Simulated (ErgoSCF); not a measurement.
# SiH2O (SMILES O[SiH]): levels of theory compared

Wanted: a comparison of 6 runs (HF/STO-3G, HF/3-21G, HF/def2-SVP, PBE0/def2-SVP, SVWN5/cc-pVDZ, B3LYP/def2-TZVP) of SiH2O. 

The results are computed with ErgoSCF 3.8.

1 further run of the same task is left out (set aside as unsound or not needed).

## (1) The system as given

SiH2O has 4 atoms, charge 0, and is taken as a singlet. As SMILES, `O[SiH]`. Geometry: relaxed at GFN2-xTB.

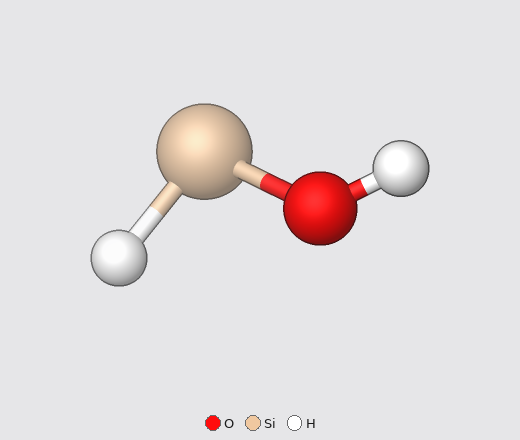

Viewed from a chosen angle; oxygen red, silicon light orange, hydrogen white.

## (2) The energy at HF/STO-3G (run 1)

Input file run.inp:

```
# H2OSi, HF
set_nthreads(1)
scf.use_diagonalization = 1
tmpdir = "."
scf.max_number_of_iterations = 120
basis = "STO-3G"
spin_polarization = 0
scf.output_mulliken_pop = 1
molecule_inline Angstrom
O      0.083240    -0.684270     0.232470
Si     0.213460     0.930990    -0.075430
H      0.683970    -1.162460     0.794790
H     -0.980670     0.915740    -0.951830
EOF
run "HF"
```

The basis set STO-3G is read from a file made from the Basis Set Exchange's data (not shown).

Command:

```bash
ergo run.inp
```

The log of the run:

```text
[...]
INSC SCF_general constructor, number of basis functions: 16
[...]
INSC Energy   1 =       -318.76222098281
[...]
INDE E_LUMO =          0.25449988191
[...]
INSC Energy  11 =       -360.55263092110  ( diff     -0.000000000005343 )
[...]
RESC CONVERGED after  11 iterations.
RESC FINAL ENERGY:       -360.55263092110
[...]
INSC SCF: dipole_moment_x [atomic units] =       0.43636254
INSC SCF: dipole_moment_y [atomic units] =       0.05139024
INSC SCF: dipole_moment_z [atomic units] =       0.30877351
[...]
```

It took 0.82 s on 1 thread of Arm Neoverse V1, shared host; peak memory 0.26 GiB.

## (3) A single-point energy at HF/3-21G (run 2)

Input file run.inp:

```
set_nthreads("env")
molecule_inline Angstrom
O        0.083240      -0.684270       0.232470
Si       0.213460       0.930990      -0.075430
H        0.683970      -1.162460       0.794790
H       -0.980670       0.915740      -0.951830
EOF
scf.output_mulliken_pop = 1
scf.use_diagonalization = 1
scf.max_number_of_iterations = 120
basis = "3-21G"
tmpdir = "."
run "HF"
```

The basis set 3-21G is read from a file made from the Basis Set Exchange's data (not shown).

Command:

```bash
ergo < run.inp
```

The log of the run:

```text
[...]
INSC SCF_general constructor, number of basis functions: 26
[...]
INSC Energy   1 =       -235.19539838814
[...]
INDE E_LUMO =          0.05039838005
[...]
INSC Energy  14 =       -362.99549680767  ( diff     -0.000000000001592 )
[...]
RESC CONVERGED after  14 iterations.
RESC FINAL ENERGY:       -362.99549680767
[...]
INSC SCF: dipole_moment_x [atomic units] =       0.42764900
INSC SCF: dipole_moment_y [atomic units] =      -0.11726124
INSC SCF: dipole_moment_z [atomic units] =       0.34450714
[...]
```

It took 0.99 s on 1 thread of Arm Neoverse V1, shared host; peak memory 0.26 GiB.

Runs 3 to 5 aren't shown in full; the table further down has their settings and results.

## (4) The energy at B3LYP/def2-TZVP (run 6)

Input file mol.xyz:

```xyz
4

O      0.083240    -0.684270     0.232470
Si     0.213460     0.930990    -0.075430
H      0.683970    -1.162460     0.794790
H     -0.980670     0.915740    -0.951830
```

Input file run.inp:

```
set_nthreads(1)
XC.angint = 41
tmpdir = "."
scf.max_number_of_iterations = 120
basis = "def2-TZVP"
scf.output_mulliken_pop = 1
XC.radint = 1e-11
scf.use_diagonalization = 1
XC.sparse_mode = 0
molecule "mol.xyz"
run "B3LYP-G"
```

The basis set def2-TZVP is read from a file made from the Basis Set Exchange's data (not shown).

Command:

```bash
ergo < run.inp
```

The log of the run:

```text
[...]
INDF Weighted mixed functional:
[...]
INSC Energy   1 =       -124.19868296982
[...]
INDE E_LUMO =         -0.08015499557
[...]
INSC Energy  22 =       -365.96967872800  ( diff      0.000000000000682 )
[...]
RESC CONVERGED after  22 iterations.
RESC FINAL ENERGY:       -365.96967872800
[...]
INSC SCF: dipole_moment_x [atomic units] =       0.33322517
INSC SCF: dipole_moment_y [atomic units] =      -0.22333518
INSC SCF: dipole_moment_z [atomic units] =       0.30143659
[...]
```

Wall time 57 s (1 thread of Arm Neoverse V1, shared host); peak memory 0.26 GiB.

## (5) Overview of the runs

| run | level | integration grid | radint | energy (Eh) | dipole moment (D) | wall time |
| --- | --- | --- | --- | --- | --- | --- |
| 1 | HF/STO-3G | – | – | -360.552631 | 1.36 | 0.82 s |
| 2 | HF/3-21G | – | – | -362.995497 | 1.43 | 0.99 s |
| 3 | HF/def2-SVP | – | – | -364.788972 | 1.20 | 3.6 s |
| 4 | PBE0/def2-SVP | Turbo | 1e-11 | -365.537860 | 1.32 | 4.8 s |
| 5 | SVWN5/cc-pVDZ | Turbo | 1e-11 | -364.182945 | 1.42 | 11 s |
| 6 | B3LYP/def2-TZVP | Turbo | 1e-11 | -365.969679 | 1.28 | 57 s |

## (6) Results

```
            quantity          value
 run 6: total energy  -365.96968 Eh
run 6: dipole moment         1.28 D
```

What this shows: The dipole moment (its size) runs from 1.20 D (HF/def2-SVP) to 1.43 D (HF/3-21G). Totals of different functionals can't be ranked against each other. In run 1 the basis is minimal, so the values are rough. All runs together took 78 s, the longest 57 s.
